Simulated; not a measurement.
**What YBiS3 (model cell, started as cubic perovskite with Y in the octahedra) distorts into**

Wanted: the energy along a soft mode of YBiS3 (model cell, started as cubic perovskite with Y in the octahedra) and the structure at the end.

Main program and level: unnamed code; DFT PBEsol, scalar-relativistic, plane waves, PAW; PAW set soft_1.

The structure was built from a prototype and need not be the compound's stable phase.

**1. The starting structure**

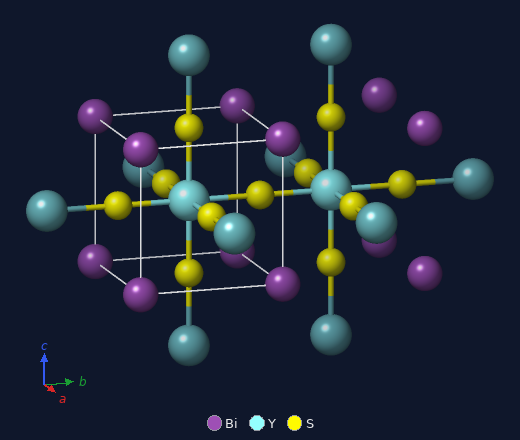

Start, viewed slightly off an axis; bismuth purple, yttrium light teal, sulfur yellow. 1×2×1 cells are drawn. Some periodic images of atoms are drawn too.

**2. Response at finite wavevector**

The cell comes from relaxations at this level that are not shown. Stability and thermal properties need the whole zone. Linear response on a 2×2×2 q mesh gives force constants as far as a supercell of that size would.

Input file input.yaml:

```yaml
crystal:
  lattice:
    - [5.100470251, 0.0, 0.0]
    - [0.0, 5.100470251, 0.0]
    - [0.0, 0.0, 5.100470251]
  atoms:
    - { symbol: Bi, position: [0.0, 0.0, 0.0] }
    - { symbol: "Y", position: [0.5, 0.5, 0.5] }
    - { symbol: S, position: [0.5, 0.5, 0.0] }
    - { symbol: S, position: [0.5, 0.0, 0.5] }
    - { symbol: S, position: [0.0, 0.5, 0.5] }
kpoints:
  mp_grid: { grid: [8, 8, 8] }
hamiltonian:
  xc: pbesol
  pseudopotentials: { kind: paw, paw: { folder: soft_1 }, xc_functional: pbe }
scf:
  occupations: { method: methfessel_paxton, width: 0.2 }
output:
  eigenvalues: true
phonons:
  method: dfpt
  qmesh: [2, 2, 2]
  temperatures: { t_max: 1000, t_step: 50 }
  qpath:
    path:
      - [[0.0, 0.0, 0.0], [0.0, 0.5, 0.0], [0.5, 0.5, 0.0], [0.0, 0.0, 0.0], [0.5, 0.5, 0.5], [0.0, 0.5, 0.0]]
      - [[0.5, 0.5, 0.5], [0.5, 0.5, 0.0]]
    npoints: 10
```

Run with:

```
> dft run input.yaml --threads 8 --pin off --max-ram 16384MiB --backend cpu --events-out ev --progress --plain --runs-dir out
```

Numbers of over 12 decimals in the logs are rounded to 6 here.

The log of the run:

```text
Engine: dft, x86_64-unknown-linux-gnu
Pseudopotentials: kind: paw
Pseudopotential: Bi, paw, valence charge 15, recommended cutoff 420 eV (normal), soft_1/Bi.paw
Pseudopotential: Y, paw, valence charge 11, recommended cutoff 420 eV (normal), soft_1/Y.paw
Pseudopotential: S, paw, valence charge 6, recommended cutoff 420 eV (normal), soft_1/S.paw
Functional definition: PBEsol
  exchange = pbesol_x
  correlation = pbesol_c
Crystal: 5 atoms, lattice volume = 132.688 Å³
Basis set: ecut = 420 eV, 2553 PW (Γ), exchange–correlation on 72×72×72 points (8 copies of the dense FFT grid, shifted against one another)
Bands: 27, of which v1, the nominal top of the filled ones, is band 22 counted from 1 (21 counted from 0)
Symmetry: 48 space group operations
k-points: 35 of 512
Non-local potential: Bi, projectors of the file, l = 0: 2, l = 1: 2, l = 2: 2, l = 3: 1
Non-local potential: Y, projectors of the file, l = 0: 3, l = 1: 2, l = 2: 2, l = 3: 1
Non-local potential: S, projectors of the file, l = 0: 2, l = 1: 2, l = 2: 1
PAW form: soft (Blöchl's): semilocal exchange-correlation on the pseudo side does not see the compensation charge
PAW frozen core: Bi, regenerated for the run's functional, and the local potential with it (the file was generated under x = pbe(κ = 0.804, μ = 0.219515), c = pbe(β = 0.066725))
PAW frozen core: Y, regenerated for the run's functional, and the local potential with it (the file was generated under x = pbe(κ = 0.804, μ = 0.219515), c = pbe(β = 0.066725))
PAW frozen core: S, regenerated for the run's functional, and the local potential with it (the file was generated under x = pbe(κ = 0.804, μ = 0.219515), c = pbe(β = 0.066725))
PAW one-centre angular grid: Bi, 590 points (default); XC on 64 Gauss nodes
PAW one-centre angular grid: Y, 590 points (default); XC on 64 Gauss nodes
PAW one-centre angular grid: S, 110 points (default); XC on 64 Gauss nodes
Initial density: superposition of atomic densities (chi_scale 0.1, normalization cell, long waves kept (reshape's long-wave potential 0.00 eV rms))
Initial wavefunctions: pseudopotential atomic-orbital guess
Functional: x = pbesol(κ = 0.804, μ = 0.123457), c = pbesol(β = 0.046)
SCF iter   1: F=—  HF=-18701.050826 eV  |F-HF|=—  |Δ(HF+E_count)|=         —  Δρ=4.91e-2  dr2=1.38e1  ethr=3.10e-3  ⟨swp⟩=6.5  Hψ=4270  notcnv=0
preconditioner: auto → Resta (q_TF=auto, 2.270 Å⁻¹)  ε∞=5.8  [insulator: Δε(μ)=0.950 eV  Ē_g=7.492 eV  σ=0.200 eV  W_gap=1.00  n_scr=26 (ndim 8)  ℏωp=16.4 eV  f_vac=0.000  D(μ)=-0.01/eV (n_scr^D=0)  ε∞_Penn≈5.8]
SCF iter   2: F=—  HF=-18697.629276 eV  |F-HF|=—  |Δ(HF+E_count)|=    3.42e0  S|Δr|=    0.00e0  Δρ=2.51e-2  dr2=3.41e0  ethr=3.10e-3  ⟨swp⟩=3.3  Hψ=2106  notcnv=0  defer=19
preconditioner: auto → Kerker (q_TF=auto, 2.270 Å⁻¹)  [metal: Δε(μ)=0.067 eV  Ē_g=7.132 eV  σ=0.200 eV  W_gap=0.27  n_scr=26 (ndim 8)  ℏωp=16.4 eV  f_vac=0.000  D(μ)=0.45/eV (n_scr^D=0)]
SCF iter   3: F=—  HF=-18697.014783 eV  |F-HF|=—  |Δ(HF+E_count)|=   6.14e-1  S|Δr|=    0.00e0  Δρ=2.18e-2  dr2=1.88e0  ethr=3.10e-3  ⟨swp⟩=3.5  Hψ=1842  notcnv=0  defer=16
SCF iter   4: F=—  HF=-18696.781954 eV  |F-HF|=—  |Δ(HF+E_count)|=   2.33e-1  S|Δr|=    0.00e0  Δρ=3.58e-3  dr2=4.55e-2  ethr=3.10e-3  ⟨swp⟩=2.0  Hψ=1124  notcnv=0  defer=5
SCF iter   5: F=—  HF=-18696.778933 eV  |F-HF|=—  |Δ(HF+E_count)|=   3.02e-3  S|Δr|=    0.00e0  Δρ=1.55e-3  dr2=8.77e-3  ethr=1.03e-4  ⟨swp⟩=1.1  Hψ=985  notcnv=0  defer=5
SCF iter   6: F=—  HF=-18696.778211 eV  |F-HF|=—  |Δ(HF+E_count)|=   7.22e-4  S|Δr|=    0.00e0  Δρ=5.41e-4  dr2=1.04e-3  ethr=1.99e-5  ⟨swp⟩=1.5  Hψ=1028  notcnv=0  defer=5
SCF iter   7: F=—  HF=-18696.778138 eV  |F-HF|=—  |Δ(HF+E_count)|=   7.34e-5  S|Δr|=    0.00e0  Δρ=2.64e-4  dr2=2.92e-4  ethr=2.37e-6  ⟨swp⟩=1.5  Hψ=968  notcnv=0  defer=5
SCF iter   8: F=—  HF=-18696.778110 eV  |F-HF|=—  |Δ(HF+E_count)|=   2.74e-5  S|Δr|=    0.00e0  Δρ=5.10e-5  dr2=1.22e-5  ethr=6.64e-7  ⟨swp⟩=1.4  Hψ=974  notcnv=0  defer=5
SCF iter   9: F=—  HF=-18696.778115 eV  |F-HF|=—  |Δ(HF+E_count)|=   4.62e-6  S|Δr|=    0.00e0  Δρ=6.30e-6  dr2=8.85e-8  ethr=2.77e-8  ⟨swp⟩=2.1  Hψ=1215  notcnv=0  defer=5
SCF iter  10: F=—  HF=-18696.778109 eV  |F-HF|=—  |Δ(HF+E_count)|=   5.25e-6  S|Δr|=    0.00e0  Δρ=1.06e-6  dr2=2.14e-9  ethr=2.01e-10  ⟨swp⟩=2.5  Hψ=1677  notcnv=0  defer=5
[...]
SCF iter  13: F=-18696.778109 eV  HF=-18696.778109 eV  |F-HF|=3.64e-12  |Δ(HF+E_count)|=  7.28e-12  S|Δr|=    0.00e0  Δρ=1.64e-8  dr2=5.89e-13  ethr=1.00e-12  ⟨swp⟩=5.0  Hψ=3678  notcnv=0
SCF 1 converged in 13 iterations: F = -18696.778109 eV  dr2 = 5.89e-13
  greatest PAW one-centre occupation: 0.993 electrons in one spin orbital (limit 2), on the Y atom at site 1 (counted from 0), in its partial waves of l = 0
Initial density: read from a saved state, or passed on in memory by an earlier SCF of this step, an earlier step, the calling program or the single point that the run made first
iter 1 solved again at ethr=3.64e-7 eV; its pass at ethr=3.10e-3 eV (dr2=1.60e-4 eV) is discarded
SCF iter   1: F=—  HF=-18696.778111 eV  |F-HF|=—  |Δ(HF+E_count)|=         —  Δρ=1.52e-6  dr2=3.17e-9  ethr=3.64e-7  ⟨swp⟩=4.0  Hψ=7146  notcnv=0
eigensolver tolerance schedule: the retry pair's looser diagonalisation over-reported the residual by 50479.45 of it (diagonalisation noise at an unbounded share of the residual, at the tolerance the schedule requests for it); recorded, not acted on — ethr = c·dr2/N_el stays at c = 1.0e-1
preconditioner: auto → Kerker (q_TF=auto, 2.270 Å⁻¹)  [metal: Δε(μ)=0.035 eV  Ē_g=7.040 eV  σ=0.200 eV  W_gap=0.15  n_scr=26 (ndim 8)  ℏωp=16.4 eV  f_vac=0.000  D(μ)=4.30/eV (n_scr^D=26)]
SCF iter   2: F=—  HF=-18696.778109 eV  |F-HF|=—  |Δ(HF+E_count)|=   1.52e-6  S|Δr|=    0.00e0  Δρ=7.55e-7  dr2=7.35e-10  ethr=7.21e-12  ⟨swp⟩=4.3  Hψ=2845  notcnv=0
SCF iter   3: F=—  HF=-18696.778109 eV  |F-HF|=—  |Δ(HF+E_count)|=  8.73e-11  S|Δr|=    0.00e0  Δρ=5.05e-7  dr2=3.27e-10  ethr=1.67e-12  ⟨swp⟩=1.0  Hψ=945  notcnv=0
SCF iter   4: F=—  HF=-18696.778109 eV  |F-HF|=—  |Δ(HF+E_count)|=  5.46e-11  S|Δr|=    0.00e0  Δρ=2.06e-7  dr2=5.64e-11  ethr=1.00e-12  ⟨swp⟩=1.0  Hψ=946  notcnv=0
SCF iter   5: F=—  HF=-18696.778109 eV  |F-HF|=—  |Δ(HF+E_count)|=  1.09e-11  S|Δr|=    0.00e0  Δρ=1.48e-7  dr2=3.02e-11  ethr=1.00e-12  ⟨swp⟩=1.0  Hψ=945  notcnv=0
SCF iter   6: F=—  HF=-18696.778109 eV  |F-HF|=—  |Δ(HF+E_count)|=  7.28e-12  S|Δr|=    0.00e0  Δρ=1.43e-7  dr2=2.76e-11  ethr=1.00e-12  ⟨swp⟩=1.0  Hψ=945  notcnv=0
SCF iter   7: F=—  HF=-18696.778109 eV  |F-HF|=—  |Δ(HF+E_count)|=    0.00e0  S|Δr|=    0.00e0  Δρ=1.13e-7  dr2=1.70e-11  ethr=1.00e-12  ⟨swp⟩=1.0  Hψ=945  notcnv=0
SCF iter   8: F=-18696.778109 eV  HF=-18696.778109 eV  |F-HF|=3.64e-12  |Δ(HF+E_count)|=  7.28e-12  S|Δr|=    0.00e0  Δρ=6.29e-8  dr2=5.20e-12  ethr=1.00e-12  ⟨swp⟩=1.9  Hψ=2144  notcnv=0
SCF 2 converged in 8 iterations: F = -18696.778109 eV  dr2 = 5.20e-12
phonons: the bands overlap, so this run is a metal and interpolates without the dipole-dipole term. If the crystal is really an insulator or semiconductor, its LO-TO splitting is missing
NSCF: frozen V_eff on 35 k-points
NSCF: frozen V_eff on 125 k-points
DFPT response loops at q = (0, 0, 0) (fractional): preconditioner auto → Kerker (q_TF=auto, 2.270 Å⁻¹) (partly filled bands, converged f_vac=0.000); β = 1.00, the filter's whole step (`scf.mixing.beta` (0.50) is not read by the response loops under this deck's `scf.mixing.preconditioner`; to damp them name `kerker` or `kerker_dos`, under which they read `scf.mixing.beta`, and type it under 1.00, their step now; both keys bind the ground state too); Broyden in place of MSR1
NSCF: frozen V_eff on 250 k-points
DFPT response loops at q = (0, 0, -0.5) (fractional): mixed as the last ones told, above
NSCF: frozen V_eff on 250 k-points
DFPT response loops at q = (0, -0.5, -0.5) (fractional): mixed as the last ones told, above
NSCF: frozen V_eff on 250 k-points
DFPT response loops at q = (-0.5, -0.5, -0.5) (fractional): mixed as the last ones told, above
SCF converged after 13 iterations
Stability not checked: this state was not tested for a lower state beside it, because cold or Methfessel-Paxton smearing, or corrected tetrahedra, fill the levels in a way that the test cannot read (fill_not_monotonic; see scf.lower_state_search)
Free energy (F): -18696.778109 eV
Harris-Foulkes:  -18696.778109 eV  (|F-HF|=3.64e-12)
Internal energy: -18696.768718 eV  (E = F + TS)
E sigma→0 (E₀):  -18696.775762 eV
Entropy (-TS):   -0.009392 eV (-1.878 meV/atom)
Fermi energy:    6.527990 eV
--- Per-component energies (eV) ---
  E_band       = -282.460171
  E_kinetic    = 882.498943
  E_local      = -2468.315203  (includes V_loc(G=0)·N_el)
  E_nonlocal   = 542.450683
  E_hartree    = 851.444893
  E_xc         = -590.811601
  E_vxc        = -582.137087  (∫ρ·V_xc dr)
  E_paw        = -15047.293829  (= ΣΔE_a)
  E_vpaw       = -359.847514  (= ΣTr[D̂ρ^β])
  E_aug_tail   = 0.000220  (compensation charges beyond the density's cutoff)
  E_ewald      = -2867.167240
  E_core_change = 0.424416  (= ΣΔE_core)
  E_smearing   = -0.009392  (= −TS)
  E_closure    = -0.000000  (closes the sum)
  Σ components = -18696.778109   (vs F -18696.778109, Δ=0.00e0)
--- Band table (eV; the first three rows and the last of 35) ---
  k-point 0: bands = [... 18 lower, 5.5920, 6.1573, 6.1573, 6.1573, 8.3254, 8.3254, 8.3254, 8.9991, ... 1 higher]
  k-point 1: bands = [... 18 lower, 5.5248, 5.8062, 6.1139, 6.1139, 7.9634, 8.1975, 8.1975, 9.0197, ... 1 higher]
  k-point 2: bands = [... 18 lower, 5.1892, 5.3734, 6.1197, 6.1197, 7.2204, 7.8941, 7.8941, 9.0712, ... 1 higher]
  k-point 34: bands = [... 18 lower, 3.8652, 6.6835, 6.6835, 6.6835, 8.1206, 8.1206, 8.1206, 12.6774, ... 1 higher]
--- Phonons (Γ-DFPT): 4 representative perturbations + reference (Σ response iterations 12) ---
  ASR residual: 2.659e-5 → 0.000e0 eV/Å²; symmetrization residual: 2.198e-5 eV/Å²
  ASR residual per site (eV/Å²): 1.39e-5 8.27e-6 2.66e-5 2.66e-5 2.66e-5
  Γ frequencies (cm⁻¹): -192.32 -192.32 -192.32 -169.84 -169.84 -169.84 -61.92 -61.92 -61.92 0.00 0.00 0.00 409.85 409.85 409.85
--- Phonons (arbitrary-q DFPT): 4 irreducible q on the 2×2×2 mesh ---
  q = [0.0000, 0.0000, 0.0000] (star 1, of the zone-centre solve; hermiticity 2.81e-6, symmetrization 1.21e-12): -192.32 -192.32 -192.32 -169.84 -169.84 -169.84 -61.92 -61.92 -61.92 -0.00 -0.00 0.00 409.85 409.85 409.85
  q = [0.0000, 0.0000, -0.5000] (star 3, 9 solved perturbations in 975 linear systems a pass and spin channel, the states on 125 of 512 k-point pairs; hermiticity 2.11e-6, symmetrization 3.61e-9): -200.30 -175.10 -175.10 -149.87 -149.87 -101.31 -54.41 -54.41 -45.59 -28.56 -28.56 196.80 407.15 410.51 410.51
  q = [0.0000, -0.5000, -0.5000] (star 3, 9 solved perturbations in 975 linear systems a pass and spin channel, the states on 125 of 512 k-point pairs; hermiticity 2.05e-6, symmetrization 1.21e-8): -242.18 -181.09 -181.09 -129.93 -129.93 -60.45 -56.94 16.20 16.20 54.47 193.86 193.86 388.75 411.18 422.00
  q = [-0.5000, -0.5000, -0.5000] (star 1, 4 solved perturbations in 350 linear systems a pass and spin channel, the states on 125 of 512 k-point pairs; hermiticity 5.63e-7, symmetrization 4.76e-13): -232.10 -232.10 -232.10 -123.89 -123.89 -123.89 83.66 83.66 83.66 193.45 193.45 193.45 389.73 389.73 434.03
  sum rule: each row above includes the acoustic sum rule's correction from the zone centre's row sums; it moved no ω² by more than (0.47 cm⁻¹)²
  mesh force constants: q→R imaginary residual 6.41e-18; ASR residual 2.659e-5 → 0.000e0 eV/Å²; symmetrization residual 2.487e-14 eV/Å²
  interpolated dispersion: 62 rows × 15 modes
  density of states and harmonic sums: on the 12×12×12 q-mesh, interpolated from the force constants of a 2×2×2 supercell (no non-analytic term)
  largest difference from the sums on the solved wave vectors: F 2.50e-1 eV, S 3.57e-4 and C_V 1.08e-4 eV/K
  zero-point energy: 0.101877 eV/cell   skipped modes (ω ≤ 0): 668, of them read as no rigid motion or as one in doubt: 665 (7.758e0 modes/cell left out, lowest -242.18 cm⁻¹)   left out of the sums: 5.17e-1 of the cell's modes: C_V's classical limit lies that fraction below 3 k_B per atom; for a crystal, a wire or a layer, F and S can be off by more, and a phonons.interpolated_qmesh denser along its periods is the remedy for the sampling
```

Elapsed: 46 s, on 8 threads of AMD EPYC 9B45 (Zen 5), shared host; peak memory 1.6 GiB; 5.6 min of CPU time.

Numbers from this step:

```
volume per atom                                         : 26.54 Å³
gap on the k-mesh                                       : 0 eV
sum-rule residual before enforcement                    : 2.66e-5 eV/Å²
lowest frequency on the path                            : -242.2 cm⁻¹
point group                                             : m-3m
highest frequency on the path or at a solved wavevector : 434.0 cm⁻¹
highest optical mode at the zone centre (no LO-TO term) : 409.9 cm⁻¹
lowest optical zone-centre mode                         : -192.3 cm⁻¹
lowest mode on the q mesh (acoustic modes at Γ apart)   : -242.2 cm⁻¹
```

Frequencies (cm⁻¹) solved at each irreducible wavevector; negative means imaginary. Frequencies by wavevector, by row:

```
q in reciprocal lattice units  star  mode 1  mode 2  mode 3  mode 4  mode 13  mode 14  mode 15
                        0 0 0     1  -192.3  -192.3  -192.3  -169.8    409.9    409.9    409.9
                     0 0 -0.5     3  -200.3  -175.1  -175.1  -149.9    407.1    410.5    410.5
                  0 -0.5 -0.5     3  -242.2  -181.1  -181.1  -129.9    388.8    411.2      422
               -0.5 -0.5 -0.5     1  -232.1  -232.1  -232.1  -123.9    389.7    389.7      434
```

Interpolated from a 2×2×2 q mesh. The phonon branches at the labelled points (cm⁻¹):

```
    point  branch 1  branch 2  branch 3  branch 4  branch 12  branch 13  branch 14  branch 15
        Γ      -192      -192      -192      -170          0        410        410        410
        X      -200      -175      -175      -150        197        407        410        410
        M      -242      -181      -181      -130        194        389        411        422
        Γ      -192      -192      -192      -170          0        410        410        410
        R      -232      -232      -232      -124        193        390        390        434
        X      -200      -175      -175      -150        197        407        410        410
jump to R      -232      -232      -232      -124        193        390        390        434
        M      -242      -181      -181      -130        194        389        411        422
```

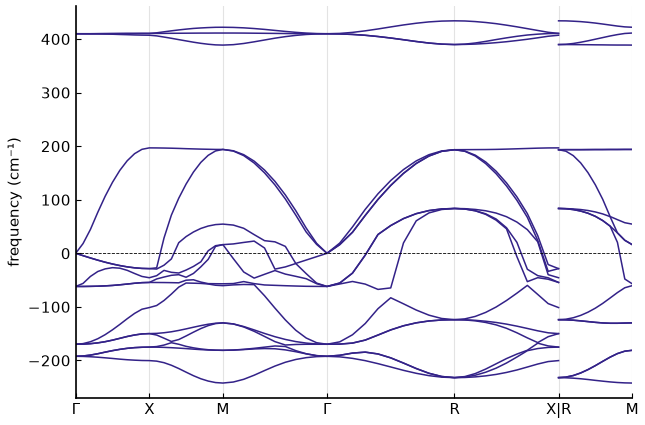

Phonon branches along the path.

Symmetry leaves 4 wavevectors to solve. The lowest mode among them, the acoustic zeros apart, lies at q = (0, -0.5, -0.5) and is imaginary, 242.2i cm⁻¹, so the energy falls along it.

**3. The mode frozen in, largest atomic shift 0 Å**

The mode followed lies at q = (-0.5, -0.5, -0.5) with frequency 232.1i cm⁻¹ and is 3-fold degenerate, one of the unstable modes though not the softest. At small amplitude the distorted cell has space group no. 167 by a symmetry search on the positions. The undistorted cell that holds it gives the zero of energy on the same k mesh.

System of this step: YBiS3 (model cell, started as cubic perovskite with Y in the octahedra). Symmetry: Pm-3m, No. 221, cubic system. The conventional cell has a = 5.100 Å, b = 5.100 Å, c = 5.100 Å, α = 90.00°, β = 90.00°, γ = 90.00°. Nearest to Bi lie 12 S at 3.61 Å. Nearest to Y lie 6 S at 2.55 Å. Nearest to S lie 2 Y at 2.55 Å. Farther neighbours and most contacts between anions are not listed.

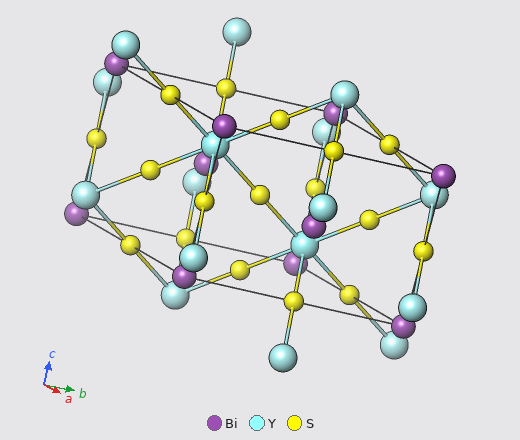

The cell of this step (bismuth purple, yttrium light teal, sulfur yellow). Some periodic images of atoms are drawn too.

input.yaml, the sections that differ from step 2:

```yaml
crystal:
  lattice:
    - [5.100470251, 5.100470251, 0.0]
    - [5.100470251, 0.0, 5.100470251]
    - [5.100470251, 0.0, -5.100470251]
  atoms:
    - { symbol: Bi, position: [0.0, 0.0, 0.0] }
    - { symbol: Bi, position: [0.0, 0.5, 0.5] }
    - { symbol: "Y", position: [0.5, 0.25, 0.75] }
    - { symbol: "Y", position: [0.5, 0.75, 0.25] }
    - { symbol: S, position: [0.5, 0.0, 0.0] }
    - { symbol: S, position: [0.5, 0.5, 0.5] }
    - { symbol: S, position: [0.0, 0.5, 0.0] }
    - { symbol: S, position: [0.0, 0.0, 0.5] }
    - { symbol: S, position: [0.5, 0.0, 0.5] }
    - { symbol: S, position: [0.5, 0.5, 0.0] }
output:
  forces: true
  stress: true
  eigenvalues: true
# kpoints, hamiltonian, scf: as in step 2
# phonons: removed
```

The log of the run:

```text
[...]
Crystal: 10 atoms, lattice volume = 265.375 Å³
Basis set: ecut = 420 eV, 5065 PW (Γ), exchange–correlation on 100×100×100 points (8 copies of the dense FFT grid, shifted against one another)
Bands: 54, of which v1, the nominal top of the filled ones, is band 44 counted from 1 (43 counted from 0)
Symmetry: 96 space group operations
[...]
k-points: 29 of 512
[...]
k-point 0: bands = [... 40 lower, 6.1549, 6.6798, 6.6798, 6.6798, 8.1226, 8.1226, 8.1226, 8.3267, ... 6 higher]
  k-point 1: bands = [... 40 lower, 6.0501, 6.5883, 6.5883, 6.6279, 7.8459, 7.9703, 8.0739, 8.0739, ... 6 higher]
  k-point 2: bands = [... 40 lower, 5.8502, 6.3388, 6.3388, 6.4861, 7.1699, 7.2248, 7.9861, 7.9861, ... 6 higher]
  k-point 28: bands = [... 40 lower, 5.7906, 5.7906, 6.0273, 6.0273, 6.8448, 6.8448, 7.2487, 7.2487, ... 6 higher]
[key lines of the parts left out:]
SCF converged after 10 iterations
Free energy (F): -37393.567640 eV
Fermi energy:    6.520442 eV
P = ⅓ Tr σ = -0.0263 GPa (-0.263 kbar)
```

It took 1.5 s on 8 threads; peak memory 1.2 GiB; 10 s of CPU time.

This step gave:

- pressure: -0.02632 GPa
- energy from the undistorted cell: 0 meV/atom

The run ends at a pressure of -0.03 GPa.

(Continued in part 2 of 3.)

[Logs are printed without paths, hosts, clocks, repeated set-up lines and the standing remarks that a program may print on its own settings, such as how far it seeks lower states.]

[Hosts, paths, dates, database ids (printed as entryN), source tags and the programs' standing remarks are cut or masked in the printed files.]
